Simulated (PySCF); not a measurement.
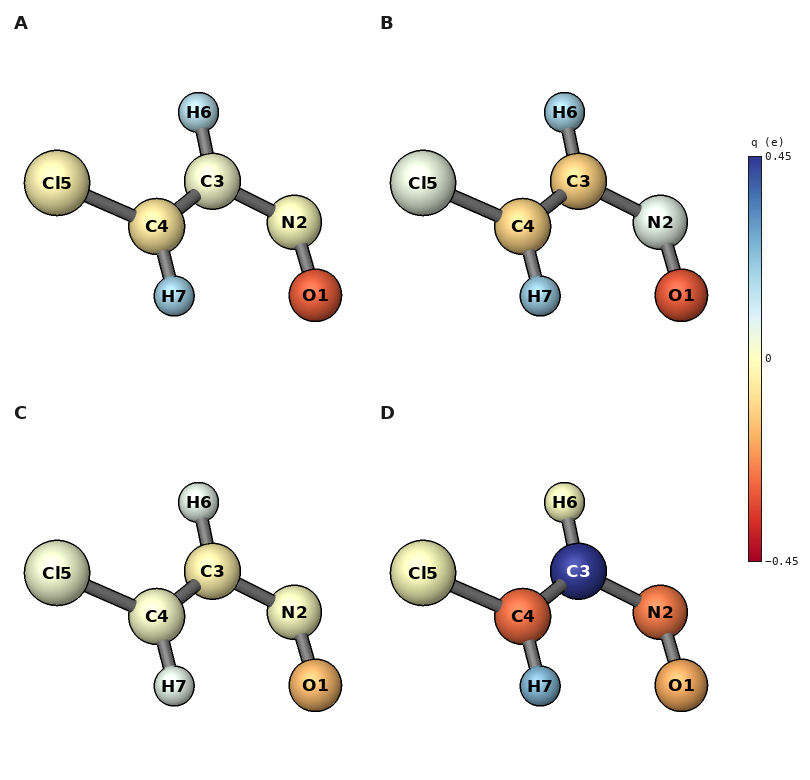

Atomic charges of one calculation by 4 schemes, on one colour scale. Computed geometry: PBE0-D3(BJ)/def2-SVP optimisation. No frequency run is at hand to confirm it as a minimum. Computed with PBE0/pcSseg-1 in acetonitrile (IEF-PCM) (PySCF 2.14.0).

Question: The schemes are ESP-fitted, Hirshfeld, IAO, Mulliken. Which panel shows which?

Answer: A Mulliken, B IAO, C Hirshfeld, D ESP-fitted.

List the charges (e), one line for each set of equivalent atoms.

```csv
atom,Mulliken,IAO,Hirshfeld,ESP-fitted
O1,−0.29,−0.29,−0.15,−0.17
N2,0.00,0.07,0.00,−0.25
C3,0.02,−0.11,−0.04,0.44
C4,−0.06,−0.11,0.02,−0.27
Cl5,−0.03,0.05,0.03,0.00
H6,0.16,0.19,0.07,0.01
H7,0.20,0.20,0.07,0.24
```

Run time: the PBE0/pcSseg-1 NMR shielding run behind this (7 atoms in its input) took 6.6 s of wall time on one thread of Intel Xeon Platinum 8488C, with a peak memory of 0.48 GiB. The host was shared, so the time is rough.
